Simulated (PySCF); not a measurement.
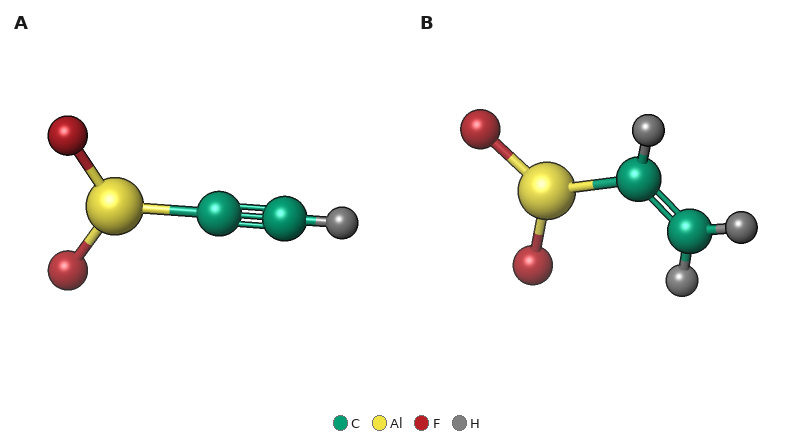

Two related species, optimised with GFN2-xTB; properties computed with PySCF 2.14.0. Both: charge 0, singlet.

**Identify both.**

A is C2HAlF2, B is C2H3AlF2.

Compare them. With CAM-B3LYP/def2-SVPD: dipole moment (D), HOMO–LUMO gap (eV), HOMO energy (Kohn–Sham orbital) (eV), lowest vertical singlet excitation (eV), mean static polarisability (bohr³). With PBE0/pcSseg-1: shielding of Al (ppm), Hirshfeld charge of Al (e), IAO charge of Al (e). With GFN2-xTB: mean Al–C length (Å), mean Al–F length (Å).

```
                               quantity       A      B
                      dipole moment (D)    2.36   2.54
                     HOMO–LUMO gap (eV)    9.83   9.63
   HOMO energy (Kohn–Sham orbital) (eV)  −10.26  −9.97
lowest vertical singlet excitation (eV)    5.57   6.16
     mean static polarisability (bohr³)    41.1   45.7
                  shielding of Al (ppm)   485.2  468.9
             Hirshfeld charge of Al (e)    0.77   0.72
                   IAO charge of Al (e)    1.47   1.42
                   mean Al–C length (Å)   1.919  1.963
                   mean Al–F length (Å)   1.644  1.649
```

Each is one conformer, and no frequency run is at hand to confirm it as a minimum.

The geometry is semi-empirical. Around Al such bond lengths and angles can be off by a tenth of an ångström or more and by several degrees, and values that hang on the shape move with them.

Wall times with 6 to 8 atoms in the input: PBE0/pcSseg-1 NMR shielding (2 runs), 13 to 15 s each; TDDFT CAM-B3LYP/def2-SVPD (2 runs), 14 to 23 s each. They ran on one thread of Arm Neoverse N1. The times give a sense of scale, and aren't a controlled comparison. The hosts were shared, so the times are rough.
